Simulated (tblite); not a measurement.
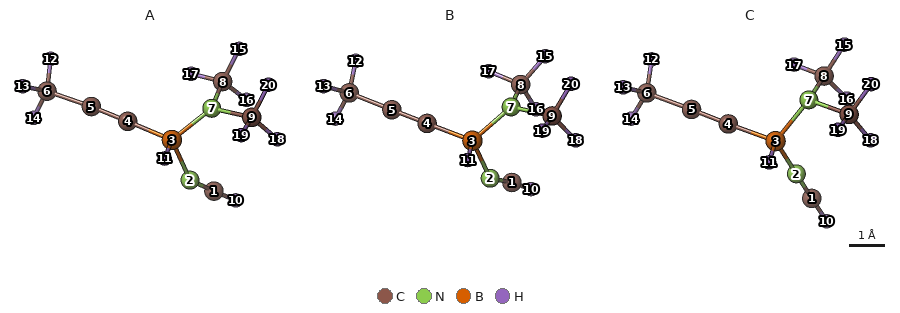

3 geometries from one relaxation of C₆H₁₁BN₂, in shuffled order. A ball-and-stick model, seen at a tilt.

These are results of GFN2-xTB geometry optimisation, gas phase (tblite), not measurements. 

Question: Order the frames from highest to lowest energy.

Answer: C, A, B. They are steps 0, 33, 110, at +0.460 eV, +0.047 eV relative to the last. The largest move after the best rigid fit is that of H10, 0.94 Å. By element the largest moves are H 0.94 Å, C 0.47 Å, N 0.33 Å, B 0.31 Å. Near-neighbour distances that change, for instance: N2–B3 1.508 → 1.598 Å, B3–N7 1.558 → 1.484 Å, N7–C8 1.470 → 1.424 Å, C6–H13 1.118 → 1.090 Å. Among the angles between lasting bonds that change: C1–N2–B3 179.0° → 142.8°, N2–B3–N7 111.0° → 100.7°, C4–B3–H11 107.6° → 115.6°. The energy falls by 0.460 eV in 110 geometry steps.

Run time: the GFN2-xTB geometry optimisation behind this (20 atoms in its input) took 0.86 s of wall time on one thread of Arm Neoverse V1, with a peak memory of 0.18 GiB. The host was shared with other jobs, which can slow a run.
